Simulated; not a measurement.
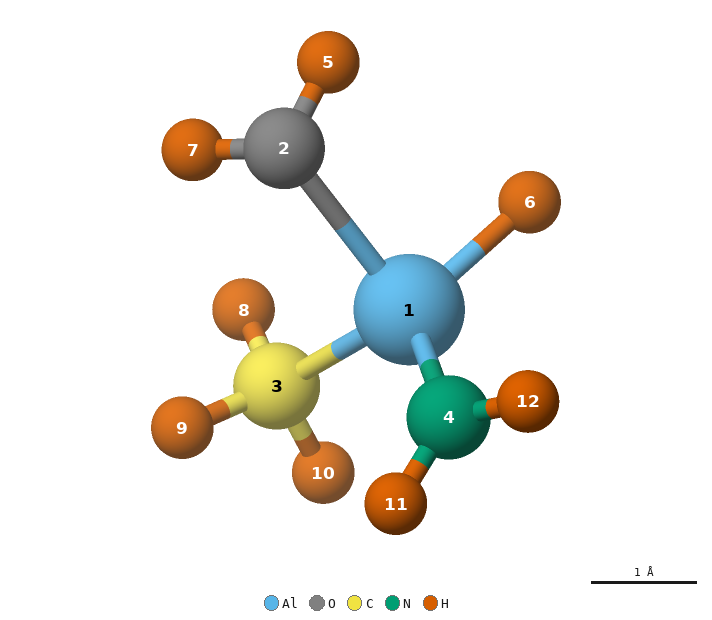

The view is orthographic, and the bar gives the scale. The geometry was computed by an optimisation with PBE0-D4/def2-TZVP.

Reconstruct the coordinates (Å) as seen: x to the right, y up, z towards the viewer, origin at the mean of the atomic positions.

```xyz
12
CH8AlNO
Al   0.61   0.06   0.01
O   -0.59   1.61   0.66
C   -0.66  -0.67  -1.30
N    0.99  -0.97   1.41
H   -0.16   2.43   0.40
H    1.77   1.09  -0.42
H   -1.46   1.59   0.26
H   -0.98   0.06  -2.05
H   -1.56  -1.07  -0.83
H   -0.21  -1.50  -1.86
H    0.49  -1.80   1.68
H    1.75  -0.82   2.05
```

Run time: a run of the PBE0-D4/def2-TZVP calculation behind this (12 atoms in its input) took 53 s on 4 threads of Arm Neoverse V2. The host was shared, and the program was a development build.
